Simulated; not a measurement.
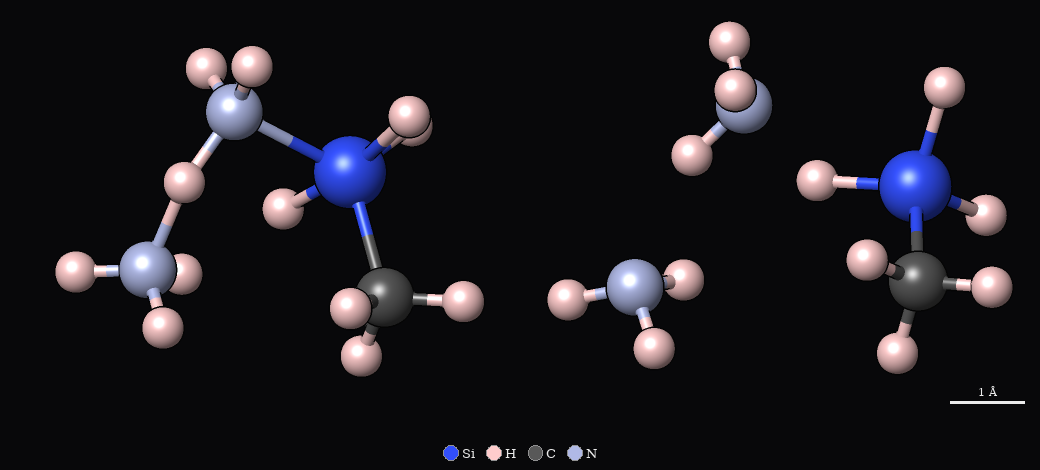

Two geometries of CH$_{12}$N$_{2}$Si (started from a transition state, displaced along its imaginary mode), drawn at one scale. One is the start of a relaxation, the other its converged end. Style: ball-and-stick. Shown face on.

Method: RKS PBE0-D4/def2-TZVP. (force threshold 0.005 eV/Å; at most 200 steps)

Which one is relaxed?

The right one is the relaxed one. The atom that moves furthest after the best rigid fit is an H atom (1.52 Å). Largest moves by element: H 1.52 Å, Si 0.84 Å, N 0.73 Å, C 0.30 Å. Among the contacts that change: N–Si 1.928 → 3.268 Å, H–N 1.353 → 2.190 Å, H–N 0.817 → 1.014 Å, H–N 1.180 → 1.020 Å. Bonds break, among them: N–Si (1.93 → 3.27 Å). Bond angles that change, for instance: H–Si–H 169.9° → 109.5°, H–Si–C 91.6° → 112.9°, H–Si–H 88.7° → 106.0°. After 35 accepted moves (36 points after the start) the energy has fallen by 281.6 kJ/mol. The largest force component goes from 15 to 0.0045 eV/Å. The line search rejected the trial step at point 22 of the run, counted from 0.

Cost: the PBE0-D4/def2-TZVP run behind this (16 atoms in its input) needed 60 s (wall time) on 8 threads of Arm Neoverse V1. Command: `dft run in.yaml --threads 8 --pin off --events-out ev --progress --plain --max-ram 19148MiB`. The host was shared, so the time is rough. The program was a development build.
